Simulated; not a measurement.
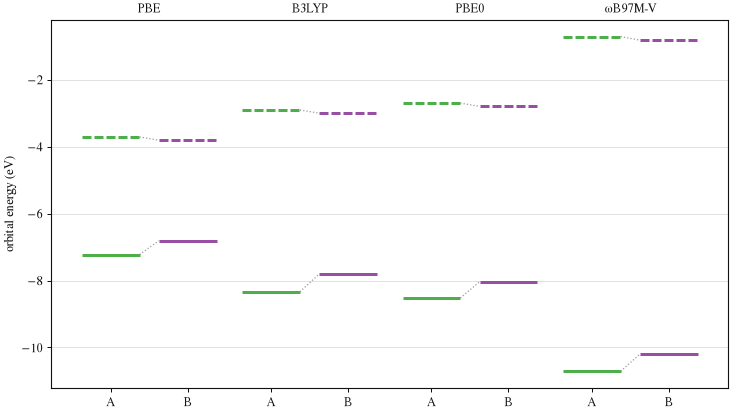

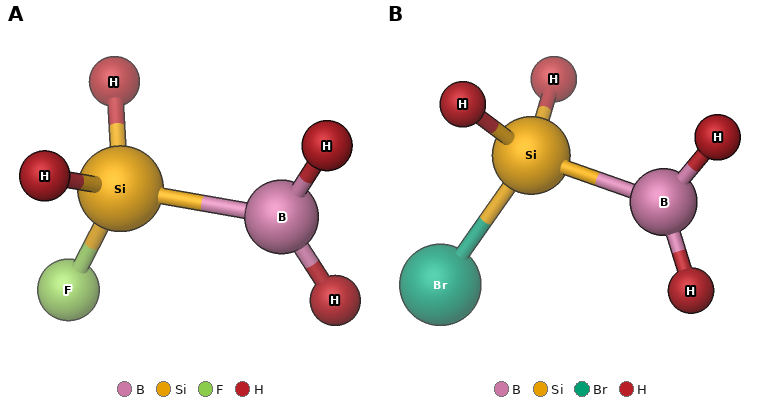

One change: A, BSiH₄F (SMILES B[SiH2]F), becomes B, BSiH₄Br (SMILES B[SiH2]Br). F on Si is replaced by Br. HOMO (solid) and LUMO (dashed) computed in def2-TZVPP at PBE0-D4/def2-TZVP geometries, both minima by their frequencies, gas phase.

Q: What does the change do to HOMO and LUMO?

A: PBE: the HOMO rises by 0.41 eV, the LUMO falls by 0.10 eV, and the separation goes from 3.51 to 3.00 eV. B3LYP: the HOMO rises by 0.53 eV, the LUMO falls by 0.09 eV, and the separation goes from 5.43 to 4.80 eV. PBE0: the HOMO rises by 0.49 eV, the LUMO falls by 0.10 eV, and the separation goes from 5.82 to 5.24 eV. ωB97M-V: the HOMO rises by 0.51 eV, the LUMO falls by 0.11 eV, and the separation goes from 10.00 to 9.37 eV.

Q: Do the functionals agree on the effect?

A: They agree on the direction for both levels; the HOMO shift lies between 0.41 and 0.53 eV and the LUMO shift between −0.11 and −0.09 eV, while the separations themselves differ by up to 6.5 eV between functionals.
